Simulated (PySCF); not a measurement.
# C5H11FO3Si: what the fields show

```xyz
21

C    -0.7831   -1.8825    1.1095
O    -1.1217   -0.5675    0.7508
C    -0.7777   -0.2297   -0.5817
C    -1.6643    0.8467   -1.1405
C    -2.4846    1.5963   -0.1381
O    -1.6371    1.1059   -2.3227
Si    0.9768    0.5304   -0.6980
F     0.9609    1.8837    0.1834
O     1.9536   -0.5276    0.0193
C     3.2841   -0.3401    0.4339
H     0.2900   -2.0661    1.0055
H    -1.3295   -2.6109    0.4964
H    -1.0735   -1.9971    2.1527
H    -0.8549   -1.1043   -1.2367
H    -3.1193    2.3246   -0.6352
H    -3.0796    0.8957    0.4429
H    -1.8063    2.0960    0.5505
H     1.3736    0.9611   -2.0220
H     3.9174   -0.1025   -0.4212
H     3.3451    0.4732    1.1573
H     3.6211   -1.2685    0.8934
```

Geometry: GFN2-xTB.

The calculation used PBE0/pcSseg-1, SCF density, gas phase, non-relativistic in PySCF 2.14.0.

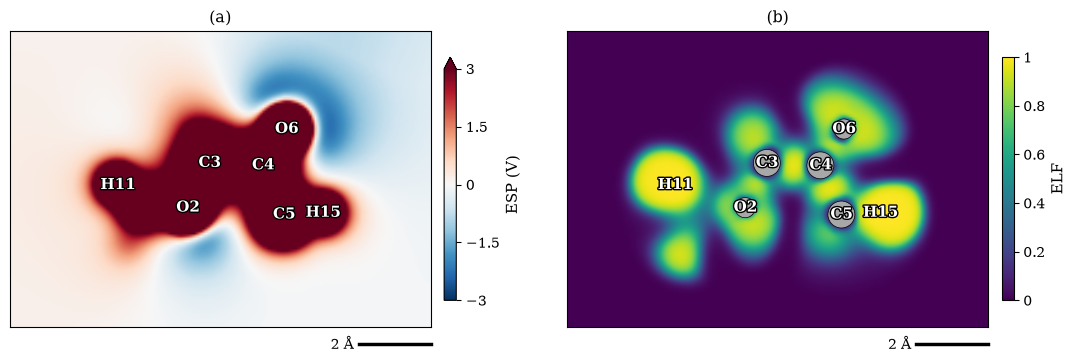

Figure 1. (a) molecular electrostatic potential; (b) electron localisation function on the plane of atoms C5, C4 and O6. Grey discs cover the atomic cores in the ELF map.

Describe what can be read from this map.

Answer.
- The section cuts through O, C and H sites.
- C–O (1.21 Å): the ELF peaks at about 0.85 between the atoms (a multiple bond).
- C–C (1.50 Å): the ELF peaks at about 0.95 between the atoms: a covalent bond.
- C–H (1.09 Å): the ELF climbs to about 1 towards the hydrogen, as it does in any bond to H: an ordinary covalent bond to hydrogen.
- The ELF also peaks beside O2 and O6, away from the bonds: lone-pair regions.
- In this plane, outside the dense part of the molecule, the potential is most negative (−2.2 V) near O6.

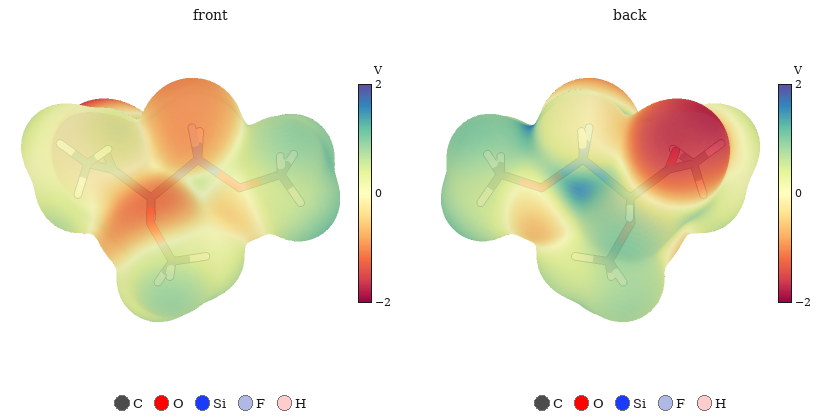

Figure 2. The molecular electrostatic potential painted on the density surface at 0.002 e/bohr³, seen from the front and from behind; red is negative and blue positive.

Describe the electrostatic potential map.

Answer. The most negative region (about −1.8 V) lies over O6, the most positive (about +1.6 V) over Si7. O6 is a likely acceptor of a hydrogen bond.

The PBE0/pcSseg-1 NMR shielding run behind this (21 atoms in its input) took 1.8 min of wall time on one thread of Intel Xeon at 2.7 GHz, with a peak memory of 1.1 GiB. The host was shared, so the time is rough.
